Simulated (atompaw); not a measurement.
Run report: Nb, pseudopotential generation

System: niobium (Nb, Z = 41), core [Ar] 3d10, reference valence 4s2 4p6 4d4 5s0.5 5p0 (an ion of charge +0.5), valence charge 13.
Method: PAW (atompaw) potential, LDA (PW92), scalar-relativistic, made with atompaw 4.2.0.5.

**Input**
```
Nb 41
LDA-PW scalarrelativistic loggrid 1500 logderivrange -7 5 301
5 5 4 0 0 0
5 0 0.5
5 1 0
4 2 4
0 0 0
c
c
c
v
v
c
c
v
v
c
v
2
2.05 1.60 1.60 1.30
n
n
y
2.6
n
custom polynom vanderbiltortho sinc
bessel
1.40
2.05
1.90
2.05
2.05
2.05
```

The lines that ask for output files, and the closing END, are left off the end of the input.

Hardware: 1 CPU thread, shared host.

Command:
```bash
atompaw < Nb.input > Nb.log
```

**Log**
```
 Completed calculations for Nb (AE)

 Exchange-correlation type: LDA, Perdew-Wang correlation

 Radial integration grid is logarithmic
 r0 =   2.0915511E-04 h =   8.5753594E-03   n =      1500 rmax =   8.0000000E+01

 Scalar relativistic calculation

 AEatom converged in  39 iterations
   nz     =  41.00
   delta  =       1.499041804080E-15

 All Electron Orbital energies:
  n  l      occupancy      energy
  1  0      2.0000000E+00 -1.3806670E+03
  2  0      2.0000000E+00 -1.9335988E+02
  3  0      2.0000000E+00 -3.2405774E+01
  4  0      2.0000000E+00 -4.5241311E+00
  5  0      5.0000000E-01 -5.0599604E-01
  2  1      6.0000000E+00 -1.7281284E+02
  3  1      6.0000000E+00 -2.5689953E+01
  4  1      6.0000000E+00 -2.7721837E+00
  5  1      0.0000000E+00 -2.5592232E-01
  3  2      1.0000000E+01 -1.4673631E+01
  4  2      4.0000000E+00 -4.5888626E-01

 Total energy
   Total                    :    -7630.88909242490445

 ---
 Completed calculations for Nb (SC)

 Exchange-correlation type: LDA, Perdew-Wang correlation

 Radial integration grid is logarithmic
 r0 =   2.0915511E-04 h =   8.5753594E-03   n =      1500 rmax =   8.0000000E+01

 Scalar relativistic calculation

 SCatom converged in   4 iterations
   nz     =  41.00
   delta  =       1.355641390661E-16

 Valence Electron Orbital energies:
  n  l      occupancy      energy
   4  0      2.0000000E+00 -4.5241311E+00
   5  0      5.0000000E-01 -5.0599604E-01
   4  1      6.0000000E+00 -2.7721838E+00
   5  1      0.0000000E+00 -2.5592232E-01
   4  2      4.0000000E+00 -4.5888626E-01

 Total energy
   Total                    :    -7630.88909243454964
   Valence                  :     -325.06326404530944

 PAW parameters:
       lmax =            2
         rc =    2.0549448743785277
        irc =         1073
   rc_shape =    1.6024518515956694
    rc_vloc =    1.6024518515956694
    rc_core =    1.3043390164314685
   Vloc: truncated form - Vps(r)=A.sin(qr)/r for r<rc
   Projector type: polynomial pseudization + Vanderbilt ortho.
   Sinc^2 compensation charge shape zeroed at   1.6025E+00

 Number of basis functions     6
 No.   n  nodes  l      Energy         Cp coeff         Occ
  1    4    3    0   -0.4524131E+01 -0.5585573E+01  0.2000000E+01
  2    5    4    0   -0.5059960E+00  0.3135003E+01  0.5000000E+00
  3    4    2    1   -0.2772184E+01  0.2691113E+01  0.6000000E+01
  4    5    3    1   -0.2559223E+00  0.1002584E+03  0.0000000E+00
  5    4    1    2   -0.4588863E+00  0.1318959E+03  0.4000000E+01
  6  999    2    2    0.2600000E+01  0.2522316E+02  0.0000000E+00

 Eigenvalues of overlap operator (in the basis of projectors):
    1       -4.69261858E-02
    2        1.11717858E+00
    3        1.28256720E+00
    4        2.85990299E+01
    5        2.39693993E+02
    6        3.85890336E+02

The overlap operator has at least one negative eigenvalue!
It might be not positive definite...
Program is stopping.
This probably means that your projectors are too similar
or that your PAW basis is incomplete.
Advice: try to change your input parameters (f.i. : reference energies).
```

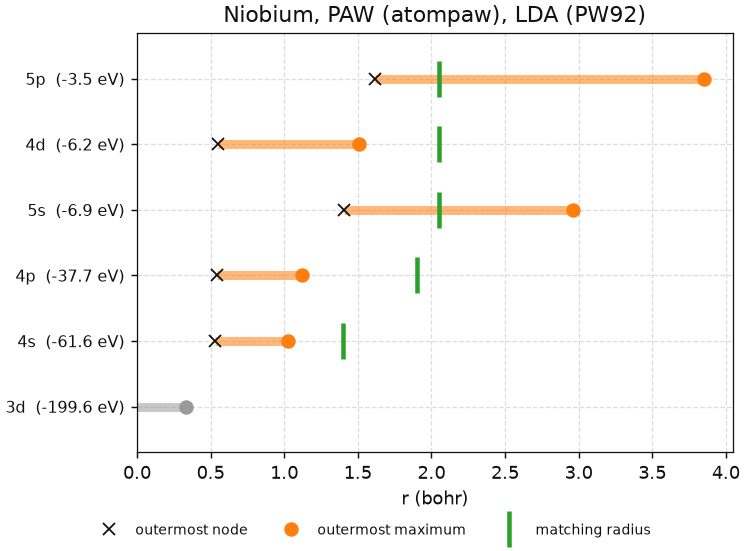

Figure 1. Outer shells of the all-electron reference atom: each bar runs from the outermost node (or the nucleus) to the outermost maximum of u(r); the tick is the radius chosen for the pseudo-wave. Shells without a tick have no pseudo-wave of their own. Levels, nodes and maxima are from ld1.x, scalar-relativistic.

- Radii against the shells: 4s: 1.40 bohr, outside the maximum; 4p: 1.90 bohr, outside the maximum; 5s: 2.05 bohr, between node and maximum; 4d: 2.05 bohr, outside the maximum; 5p: 2.05 bohr, between node and maximum.

**Outcome**

- outcome: ended with an error
- wall time: 4.8 s

**What went wrong**

The generator stopped with the message “atompaw: The overlap operator has at least one negative eigenvalue!”. In words: the overlap operator built from these waves and projectors is not positive definite.
